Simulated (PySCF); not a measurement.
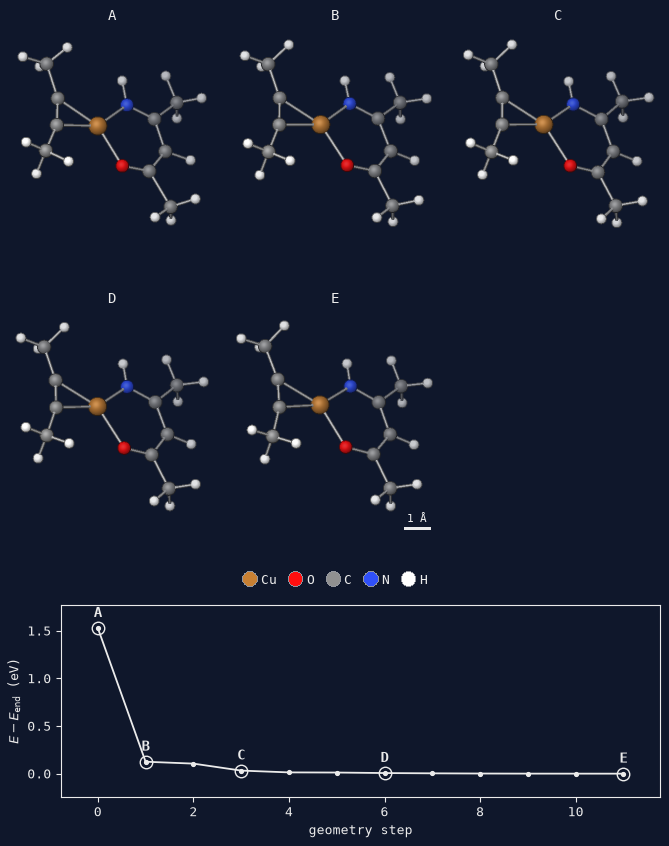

Frames of a relaxation of C9H14CuNO, marked on the history of the run. A ball-and-stick model, seen from a free direction.

The start comes from GFN2-xTB. Its atoms were then displaced at random by about 0.03 Å.

All numbers below come from PySCF, PBE0-D3(BJ)/def2-SVP geometry optimisation, gas phase. 

**What happens along the run?**

An H atom moves most after the best rigid fit: 0.32 Å. Largest moves by element: H 0.32 Å, Cu 0.20 Å, C 0.20 Å, N 0.09 Å, O 0.08 Å. Near-neighbour distances that change, for instance: C–C 1.662 → 1.513 Å, Cu–O 1.836 → 1.952 Å, C–H 1.198 → 1.100 Å, C–H 1.012 → 1.101 Å. Bond angles that change, for instance: C–C–H 101.9° → 110.6°, N–Cu–C 112.1° → 120.8°, N–Cu–C 150.0° → 157.7°. Over 11 geometry steps the energy falls by 1.529 eV. Cost: 7.7 min on 2 threads of AMD EPYC 7R43 64-Core Processor (shared host). From step 0 to 1: an H atom moves most (0.12 Å), energy −1.403 eV. From step 1 to 3: an H atom moves most (0.09 Å), energy −0.093 eV. From step 3 to 6: an H atom moves most (0.08 Å), energy −0.026 eV. From step 6 to 11: an H atom moves most (0.18 Å), energy −0.007 eV.

```
step  E − E(0), eV
   0        0.0000
   1       -1.4033
   2       -1.4232
   3       -1.4964
   4       -1.5154
   5       -1.5168
   6       -1.5222
   7       -1.5251
   8       -1.5273
   9       -1.5282
  10       -1.5285
  11       -1.5288
```
